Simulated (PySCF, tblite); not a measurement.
# C₅H₅Br₂N, a complex of two parts: infrared bands, interaction energy, NMR shifts and electronic excitations, part 2 of 3

tblite 0.8.0 and PySCF 2.14.0. Atoms count from 0, parts from 1.

## 4. Counterpoise and decomposition: PBE0-D3(BJ)/def2-SVPD

Job settings and geometry (Å):

```
{"job": {"kind": "inter", "xc": "PBE0", "basis": "def2-SVPD", "disp": "d3bj", "pairs": false}, "charge": 0, "multiplicity": 1, "parts": [{"atoms": "0-1", "charge": 0, "multiplicity": 1}, {"atoms": "2-12", "charge": 0, "multiplicity": 1}]}
Br     1.310437    -0.757805     0.862337
Br    -0.992369    -0.189412     0.963135
C     -6.029729     1.042868     1.201583
C     -5.585370    -0.195875     1.638879
C     -4.232081    -0.478787     1.549812
N     -3.366875     0.393216     1.068961
C     -3.775166     1.575755     0.650287
C     -5.109029     1.948197     0.695808
H     -7.077682     1.298379     1.254186
H     -6.269196    -0.927691     2.038438
H     -3.823612    -1.425976     1.870853
H     -3.007986     2.234867     0.270020
H     -5.416658     2.920382     0.345622
```

With the program's defaults for keys left out, this is: PBE0-D3(BJ)/def2-SVPD interaction energy, counterpoise and uncorrected, gas phase.

Log:

```text
part 1, own basis, geometry of the cluster
coarse grid: 14664 points
cycle   1  E = -5147.0772337682  dE = -2.077e+00  |g| = 1.947e-01  |ddm| = 1.763e+00
cycle   2  E = -5147.0793190629  dE = -2.085e-03  |g| = 1.491e-01  |ddm| = 2.538e-01
cycle   3  E = -5147.0818637309  dE = -2.545e-03  |g| = 1.174e-02  |ddm| = 1.344e-01
cycle   4  E = -5147.0818951246  dE = -3.139e-05  |g| = 4.827e-03  |ddm| = 1.658e-02
cycle   5  E = -5147.0819018264  dE = -6.702e-06  |g| = 1.343e-04  |ddm| = 4.876e-03
final grid: 26152 points
cycle   6  E = -5147.0818574778  dE = -1.525e-08  |g| = 9.457e-05  |ddm| = 3.554e-04
cycle   7  E = -5147.0818574783  dE = -4.929e-10  |g| = 7.794e-05  |ddm| = 1.654e-04
cycle   8  E = -5147.0818574796  dE = -1.264e-09  |g| = 6.131e-06  |ddm| = 7.095e-05
cycle   9  E = -5147.0818574796  dE = -1.091e-11  |g| = 2.000e-06  |ddm| = 9.429e-06
converged SCF energy = -5147.0818574796

part 2, own basis, geometry of the cluster
coarse grid: 9592 points
cycle   1  E = -247.7625393665  dE =  1.027e+00  |g| = 2.907e-01  |ddm| = 8.683e+00
cycle   2  E = -247.7580121776  dE =  4.527e-03  |g| = 3.467e-01  |ddm| = 4.020e+00
cycle   3  E = -247.7861085227  dE = -2.810e-02  |g| = 6.684e-02  |ddm| = 2.456e+00
cycle   4  E = -247.7868049822  dE = -6.965e-04  |g| = 3.420e-02  |ddm| = 3.776e-01
cycle   5  E = -247.7870868827  dE = -2.819e-04  |g| = 8.467e-03  |ddm| = 2.429e-01
cycle   6  E = -247.7871053167  dE = -1.843e-05  |g| = 3.088e-03  |ddm| = 4.027e-02
cycle   7  E = -247.7871077707  dE = -2.454e-06  |g| = 2.483e-04  |ddm| = 1.160e-02
final grid: 93896 points
cycle   8  E = -247.8201442037  dE = -2.295e-05  |g| = 5.912e-03  |ddm| = 1.420e-01
cycle   9  E = -247.8201423500  dE =  1.854e-06  |g| = 6.702e-03  |ddm| = 5.485e-02
cycle  10  E = -247.8201536401  dE = -1.129e-05  |g| = 1.047e-03  |ddm| = 2.724e-02
cycle  11  E = -247.8201538819  dE = -2.418e-07  |g| = 2.962e-04  |ddm| = 6.865e-03
cycle  12  E = -247.8201539020  dE = -2.012e-08  |g| = 7.124e-05  |ddm| = 2.010e-03
cycle  13  E = -247.8201539031  dE = -1.029e-09  |g| = 2.884e-05  |ddm| = 2.182e-04
cycle  14  E = -247.8201539033  dE = -2.360e-10  |g| = 3.163e-06  |ddm| = 1.486e-04
converged SCF energy = -247.8201539033

part 1, own basis, relaxed alone
coarse grid: 14664 points
cycle   1  E = -5147.0781052780  dE = -2.007e+00  |g| = 1.958e-01  |ddm| = 1.807e+00
cycle   2  E = -5147.0801268021  dE = -2.022e-03  |g| = 1.524e-01  |ddm| = 2.582e-01
cycle   3  E = -5147.0830456982  dE = -2.919e-03  |g| = 1.222e-02  |ddm| = 1.421e-01
cycle   4  E = -5147.0830818209  dE = -3.612e-05  |g| = 4.490e-03  |ddm| = 1.727e-02
cycle   5  E = -5147.0830874548  dE = -5.634e-06  |g| = 1.562e-04  |ddm| = 4.545e-03
final grid: 26152 points
cycle   6  E = -5147.0830827076  dE = -7.497e-09  |g| = 1.114e-04  |ddm| = 3.869e-04
cycle   7  E = -5147.0830827084  dE = -7.776e-10  |g| = 8.854e-05  |ddm| = 1.909e-04
cycle   8  E = -5147.0830827094  dE = -1.070e-09  |g| = 4.419e-06  |ddm| = 7.373e-05
cycle   9  E = -5147.0830827094  dE = -1.819e-12  |g| = 1.836e-06  |ddm| = 8.299e-06
converged SCF energy = -5147.0830827094

part 2, own basis, relaxed alone
coarse grid: 9592 points
cycle   1  E = -247.7638986612  dE =  1.015e+00  |g| = 2.856e-01  |ddm| = 8.373e+00
cycle   2  E = -247.7608321299  dE =  3.067e-03  |g| = 3.326e-01  |ddm| = 3.854e+00
cycle   3  E = -247.7867508188  dE = -2.592e-02  |g| = 6.518e-02  |ddm| = 2.282e+00
cycle   4  E = -247.7873986276  dE = -6.478e-04  |g| = 3.371e-02  |ddm| = 3.595e-01
cycle   5  E = -247.7876694369  dE = -2.708e-04  |g| = 8.417e-03  |ddm| = 2.321e-01
cycle   6  E = -247.7876876247  dE = -1.819e-05  |g| = 3.148e-03  |ddm| = 4.156e-02
cycle   7  E = -247.7876901905  dE = -2.566e-06  |g| = 2.436e-04  |ddm| = 1.077e-02
final grid: 93896 points
cycle   8  E = -247.8207231279  dE = -2.373e-05  |g| = 5.924e-03  |ddm| = 1.498e-01
cycle   9  E = -247.8207215410  dE =  1.587e-06  |g| = 6.621e-03  |ddm| = 4.906e-02
cycle  10  E = -247.8207326525  dE = -1.111e-05  |g| = 9.805e-04  |ddm| = 2.630e-02
cycle  11  E = -247.8207328606  dE = -2.081e-07  |g| = 3.055e-04  |ddm| = 6.167e-03
cycle  12  E = -247.8207328820  dE = -2.143e-08  |g| = 6.706e-05  |ddm| = 2.136e-03
cycle  13  E = -247.8207328829  dE = -8.737e-10  |g| = 3.053e-05  |ddm| = 2.094e-04
converged SCF energy = -247.8207328829

cluster
final grid: 120040 points
cycle   1  E = -5394.9156376341  dE = -3.134e-02  |g| = 1.670e-01  |ddm| = 5.632e+00
cycle   2  E = -5394.8912926405  dE =  2.434e-02  |g| = 3.445e-01  |ddm| = 1.083e+00
cycle   3  E = -5394.9235621508  dE = -3.227e-02  |g| = 3.640e-02  |ddm| = 7.061e-01
cycle   4  E = -5394.9239116765  dE = -3.495e-04  |g| = 1.043e-02  |ddm| = 1.145e-01
cycle   5  E = -5394.9239354916  dE = -2.382e-05  |g| = 3.944e-03  |ddm| = 2.579e-02
cycle   6  E = -5394.9239395760  dE = -4.084e-06  |g| = 1.255e-03  |ddm| = 1.046e-02
cycle   7  E = -5394.9239399788  dE = -4.028e-07  |g| = 9.081e-05  |ddm| = 4.014e-03
cycle   8  E = -5394.9239399808  dE = -2.054e-09  |g| = 6.116e-05  |ddm| = 5.111e-04
cycle   9  E = -5394.9239399817  dE = -8.840e-10  |g| = 1.237e-05  |ddm| = 1.411e-04
converged SCF energy = -5394.9239399817

part 1 in the basis of the cluster
final grid: 120040 points
cycle   1  E = -5147.0834494942  dE = -1.596e-03  |g| = 2.908e-03  |ddm| = 3.295e+00
cycle   2  E = -5147.0834516505  dE = -2.156e-06  |g| = 1.440e-03  |ddm| = 1.573e-01
cycle   3  E = -5147.0834520851  dE = -4.345e-07  |g| = 8.075e-04  |ddm| = 9.642e-03
cycle   4  E = -5147.0834522656  dE = -1.805e-07  |g| = 2.626e-04  |ddm| = 2.252e-03
cycle   5  E = -5147.0834522808  dE = -1.520e-08  |g| = 6.905e-05  |ddm| = 8.250e-04
cycle   6  E = -5147.0834522820  dE = -1.251e-09  |g| = 5.744e-06  |ddm| = 1.585e-04
cycle   7  E = -5147.0834522820  dE =  0.000e+00  |g| = 1.017e-06  |ddm| = 1.669e-05
converged SCF energy = -5147.0834522820

part 2 in the basis of the cluster
final grid: 120040 points
cycle   1  E = -247.8213925407  dE = -1.238e-03  |g| = 3.659e-03  |ddm| = 3.890e+00
cycle   2  E = -247.8213968895  dE = -4.349e-06  |g| = 2.888e-03  |ddm| = 1.452e-01
cycle   3  E = -247.8213981749  dE = -1.285e-06  |g| = 1.704e-03  |ddm| = 1.278e-02
cycle   4  E = -247.8213988296  dE = -6.547e-07  |g| = 4.166e-04  |ddm| = 6.633e-03
cycle   5  E = -247.8213988722  dE = -4.257e-08  |g| = 1.096e-04  |ddm| = 1.731e-03
cycle   6  E = -247.8213988755  dE = -3.332e-09  |g| = 2.603e-05  |ddm| = 3.639e-04
cycle   7  E = -247.8213988757  dE = -1.702e-10  |g| = 4.633e-06  |ddm| = 6.903e-05
converged SCF energy = -247.8213988757

Interaction energy (kcal/mol)
  counterpoise      -13.684
  uncorrected       -15.469
  dispersion part    -1.706
  deformation         1.132
  binding           -12.552

Decomposition of the uncorrected value (kcal/mol)
  electrostatic     -27.431
  Pauli              38.545
  orbital           -24.877
  dispersion         -1.706

Charge of each part in the cluster: -0.154 0.154
```

It took 2.3 min on 1 thread of Intel Xeon Platinum 8488C, shared host; peak memory 0.66 GiB.

Contacts at this geometry (a selection, picked against the atoms' radii; other short pairs can be missing):

```tsv
atoms	distance (Å)	kind (by distance and angle)	angle (°)
Br1···N5	2.45	halogen bond	180
```

The decomposition goes in steps from the parts' own densities: electrostatics between them unchanged, then the rise on making their orbitals orthogonal (called Pauli here; it holds the exchange-correlation between the parts too, so it can be small or negative at long range), then orbital relaxation, then the dispersion term. Charges of the parts share the cluster's density out in proportion to the parts' own densities.

The SCF energies in the log hold no dispersion term; the tabulated energies do.

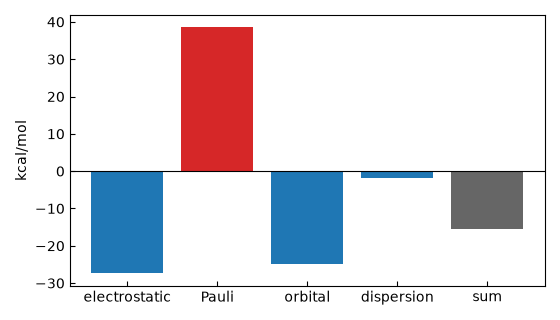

The terms of the uncorrected interaction energy.

The parts:

```tsv
part	SMILES	deformation (kcal/mol)	HOMO alone (eV)	charge in the cluster (e)
1	BrBr	0.77	-8.20	-0.154
2	c1ccncc1	0.36	-7.38	0.154
```

## 5. NMR shieldings: PBE0/pcSseg-1

Same as in step 4 but for these lines:

```diff
@@ -1,2 +1,2 @@
-{"job": {"kind": "inter", "xc": "PBE0", "basis": "def2-SVPD", "disp": "d3bj", "pairs": false}, "charge": 0, "multiplicity": 1, "parts": [{"atoms": "0-1", "charge": 0, "multiplicity": 1}, {"atoms": "2-12", "charge": 0, "multiplicity": 1}]}
+{"job": {"kind": "nmr", "xc": "PBE0", "basis": "pcSseg-1"}, "charge": 0, "multiplicity": 1, "parts": [{"atoms": "0-1", "charge": 0, "multiplicity": 1}, {"atoms": "2-12", "charge": 0, "multiplicity": 1}]}
 Br     1.310437    -0.757805     0.862337
```

Level: GIAO PBE0/pcSseg-1 NMR shielding, non-relativistic, gas phase.

Log:

```text
coarse grid: 58048 points
cycle   1  E = -5395.0933865197  dE = -1.221e+00  |g| = 9.834e-01  |ddm| = 3.661e+00
cycle   2  E = -5395.1024913391  dE = -9.105e-03  |g| = 5.279e-01  |ddm| = 6.106e-01
cycle   3  E = -5395.1147079728  dE = -1.222e-02  |g| = 2.379e-01  |ddm| = 4.822e-01
cycle   4  E = -5395.1257742652  dE = -1.107e-02  |g| = 1.134e-01  |ddm| = 3.297e-01
cycle   5  E = -5395.1287019365  dE = -2.928e-03  |g| = 2.020e-02  |ddm| = 1.143e-01
cycle   6  E = -5395.1287941406  dE = -9.220e-05  |g| = 4.131e-03  |ddm| = 1.973e-02
cycle   7  E = -5395.1287970795  dE = -2.939e-06  |g| = 1.315e-03  |ddm| = 4.004e-03
final grid: 120040 points
cycle   8  E = -5395.1287998225  dE =  4.284e-07  |g| = 1.874e-03  |ddm| = 3.433e-03
cycle   9  E = -5395.1287980582  dE =  1.764e-06  |g| = 3.153e-03  |ddm| = 4.766e-03
cycle  10  E = -5395.1288006282  dE = -2.570e-06  |g| = 6.645e-04  |ddm| = 3.332e-03
cycle  11  E = -5395.1288007285  dE = -1.003e-07  |g| = 5.467e-05  |ddm| = 5.873e-04
cycle  12  E = -5395.1288007293  dE = -8.040e-10  |g| = 6.147e-06  |ddm| = 6.458e-05
converged SCF energy = -5395.1288007293

GIAO shielding tensors (ppm)
atom      isotropic    diamagn.    paramagn.     s11        s22        s33       span
  0 Br    2000.991    3123.077   -1122.086   1397.426   1472.746   3132.802   1735.376
  1 Br    1663.644    3122.732   -1459.088    792.029   1071.963   3126.940   2334.912
  2 C       42.289     249.731    -207.442    -74.344     17.254    183.958    258.301
  3 C       56.004     259.304    -203.299    -56.694     47.359    177.348    234.043
  4 C       34.427     248.753    -214.327    -71.967     24.668    150.579    222.546
  5 N      -66.508     329.233    -395.741   -298.494   -151.146    250.116    548.610
  6 C       34.477     250.731    -216.253    -71.761     24.594    150.598    222.359
  7 C       56.060     258.673    -202.612    -56.506     47.279    177.408    233.914
  8 H       23.629      23.414       0.215     20.475     23.793     26.621      6.146
  9 H       24.111      26.393      -2.282     21.045     24.052     27.236      6.191
 10 H       22.949      32.991     -10.042     17.638     21.606     29.602     11.964
 11 H       22.947      34.363     -11.417     17.643     21.636     29.561     11.918
 12 H       24.114      28.190      -4.075     21.046     24.065     27.233      6.187

== part 1 alone, relaxed ==
coarse grid: 14664 points
cycle   1  E = -5147.1287555988  dE = -2.279e+00  |g| = 9.840e-01  |ddm| = 1.727e+00
cycle   2  E = -5147.1369264555  dE = -8.171e-03  |g| = 5.378e-01  |ddm| = 4.512e-01
cycle   3  E = -5147.1513609808  dE = -1.443e-02  |g| = 1.058e-01  |ddm| = 3.144e-01
cycle   4  E = -5147.1522586723  dE = -8.977e-04  |g| = 9.518e-03  |ddm| = 7.531e-02
cycle   5  E = -5147.1522843599  dE = -2.569e-05  |g| = 8.302e-04  |ddm| = 1.009e-02
cycle   6  E = -5147.1522844831  dE = -1.232e-07  |g| = 1.004e-04  |ddm| = 1.067e-03
final grid: 26152 points
cycle   7  E = -5147.1522738010  dE = -3.119e-09  |g| = 1.140e-04  |ddm| = 2.246e-04
cycle   8  E = -5147.1522738013  dE = -2.910e-10  |g| = 1.000e-04  |ddm| = 1.276e-04
cycle   9  E = -5147.1522738018  dE = -5.512e-10  |g| = 2.394e-06  |ddm| = 5.202e-05
converged SCF energy = -5147.1522738018

GIAO shielding tensors (ppm)
atom      isotropic    diamagn.    paramagn.     s11        s22        s33       span
  0 Br    1858.007    3119.457   -1261.450   1220.115   1220.115   3133.792   1913.677
  1 Br    1858.007    3119.457   -1261.451   1220.114   1220.114   3133.792   1913.678

== part 2 alone, relaxed ==
coarse grid: 9592 points
cycle   1  E = -247.8985569073  dE =  1.073e+00  |g| = 2.974e-01  |ddm| = 3.159e+00
cycle   2  E = -247.8974451939  dE =  1.112e-03  |g| = 3.340e-01  |ddm| = 7.505e-01
cycle   3  E = -247.9224410684  dE = -2.500e-02  |g| = 6.691e-02  |ddm| = 3.609e-01
cycle   4  E = -247.9231167651  dE = -6.757e-04  |g| = 3.306e-02  |ddm| = 6.317e-02
cycle   5  E = -247.9233644938  dE = -2.477e-04  |g| = 8.642e-03  |ddm| = 3.941e-02
cycle   6  E = -247.9233830676  dE = -1.857e-05  |g| = 3.258e-03  |ddm| = 1.118e-02
cycle   7  E = -247.9233857386  dE = -2.671e-06  |g| = 2.668e-04  |ddm| = 2.691e-03
final grid: 93896 points
cycle   8  E = -247.9569542786  dE = -2.446e-05  |g| = 6.231e-03  |ddm| = 3.010e-02
cycle   9  E = -247.9569536871  dE =  5.915e-07  |g| = 6.639e-03  |ddm| = 1.305e-02
cycle  10  E = -247.9569642706  dE = -1.058e-05  |g| = 9.740e-04  |ddm| = 6.518e-03
cycle  11  E = -247.9569644677  dE = -1.972e-07  |g| = 3.053e-04  |ddm| = 1.033e-03
cycle  12  E = -247.9569644880  dE = -2.031e-08  |g| = 7.428e-05  |ddm| = 3.011e-04
cycle  13  E = -247.9569644892  dE = -1.158e-09  |g| = 2.847e-05  |ddm| = 8.369e-05
cycle  14  E = -247.9569644894  dE = -2.224e-10  |g| = 3.605e-06  |ddm| = 2.694e-05
converged SCF energy = -247.9569644894

GIAO shielding tensors (ppm)
atom      isotropic    diamagn.    paramagn.     s11        s22        s33       span
  0 C       45.458     252.640    -207.181    -71.171     24.716    182.829    254.000
  1 C       58.440     256.895    -198.455    -56.429     53.524    178.227    234.656
  2 C       30.878     250.306    -219.428    -80.749     25.318    148.065    228.814
  3 N      -94.163     329.596    -423.760   -413.920   -176.981    308.411    722.331
  4 C       30.854     250.315    -219.461    -80.812     25.336    148.038    228.850
  5 C       58.422     256.898    -198.477    -56.434     53.505    178.194    234.628
  6 H       23.792      30.923      -7.131     20.775     23.567     27.033      6.258
  7 H       24.299      31.261      -6.963     21.780     23.524     27.592      5.813
  8 H       22.717      29.562      -6.845     18.885     22.478     26.787      7.902
  9 H       22.713      29.557      -6.844     18.886     22.474     26.780      7.894
 10 H       24.299      31.258      -6.959     21.775     23.529     27.592      5.816
```

It took 98 s on 1 thread of Intel Xeon Platinum 8488C, shared host; peak memory 0.96 GiB.

Shifts follow as δ = σ(reference) − σ, with reference shieldings (ppm) from runs at the same level and on the same kind of geometry: 1H TMS 31.72, 13C TMS 186.9, 15N NH3 267.7, 79Br HBr 2622. The references are single molecules in the gas phase, so shifts against H2O, NH3, PH3, H3PO4 or CFCl3 are not on the usual liquid scales and can be off by tens of ppm. Atoms listed in one row are averaged.

```tsv
atoms	environment	σ (ppm)	δ (ppm)
C4, C6	carbon bonded to C, N, H	34.5	152.5
C2	carbon bonded to 2 C, H	42.3	144.6
C3, C7	carbon bonded to 2 C, H	56.0	130.9
H10, H11	hydrogen on a carbon bonded to C, N	22.95	8.77
H8	hydrogen on a carbon bonded to 2 C	23.63	8.09
H9, H12	hydrogen on a carbon bonded to 2 C	24.11	7.60
Br1	bromine bonded to Br	1664	958
Br0	bromine bonded to Br	2001	621
N5	nitrogen bonded to 2 C	-66.5	334.2
```

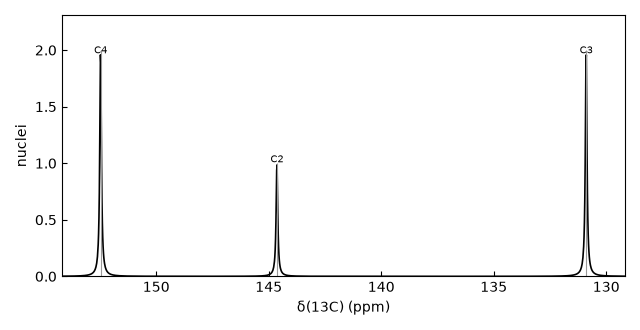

13C lines at the computed shifts, without couplings. Lines are broadened to a width of 0.09 ppm (Lorentzian).

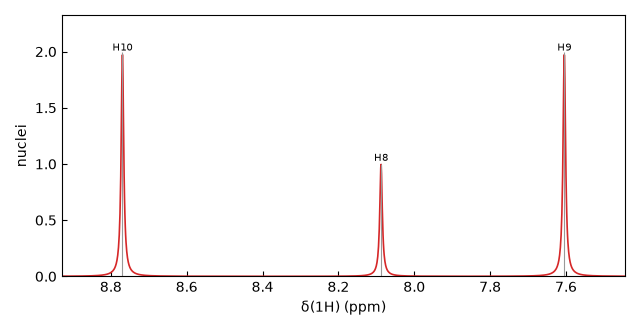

1H lines at the computed shifts, without couplings. Lines are broadened to a width of 0.01 ppm (Lorentzian).

The run also stored atomic charges by several schemes (e):

```tsv
atoms	Mulliken	IAO	Hirshfeld	ESP fit
Br0	-0.17	-0.19	-0.16	-0.09
Br1	0.03	0.01	-0.04	-0.27
C2	0.00	-0.11	-0.02	-0.02
C3, C7	-0.20	-0.17	-0.04	-0.21
C4, C6	0.27	0.00	0.03	-0.02
N5	-0.56	-0.22	-0.08	0.08
```

Hirshfeld charges:

Br0 -0.16; Br1 -0.04; C2 -0.02; C3 -0.04; C4 0.03; N5 -0.08; C6 0.03; C7 -0.04; H8 0.07; H9 0.06; H10 0.06; H11 0.06; H12 0.06

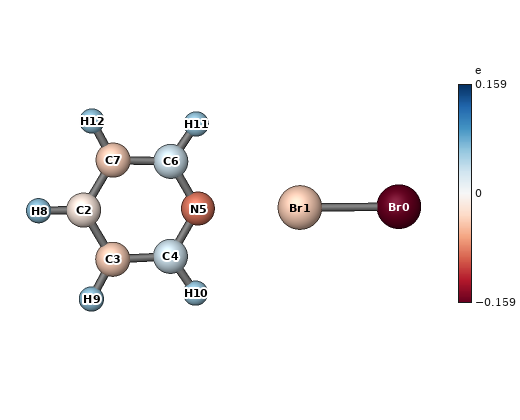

Hirshfeld charges, as colours on the atoms.

Mayer bond orders: Br0–Br1 0.91, C2–C3 1.42, C3–C4 1.41, C4–N5 1.36, N5–C6 1.37, C6–C7 1.41, C7–C2 1.43.

Ring of atoms C2, C3, C4, N5, C6, C7: NICS(0) -8.1, NICS(1) -11.4, NICS(1)zz -28.5 ppm (means of both faces).

Against the parts alone, each relaxed by itself:

```tsv
atom	σ alone (ppm)	σ in the cluster	shift on binding (ppm)
Br1	1858.01	1663.64	+194.36
Br0	1858.01	2000.99	-142.98
N5	-94.16	-66.51	-27.66
C6	30.85	34.48	-3.62
C4	30.88	34.43	-3.55
H11	22.71	22.95	-0.23
H10	22.72	22.95	-0.23
H9	24.30	24.11	+0.19
H12	24.30	24.11	+0.18
```

[end of part 2 of 3]
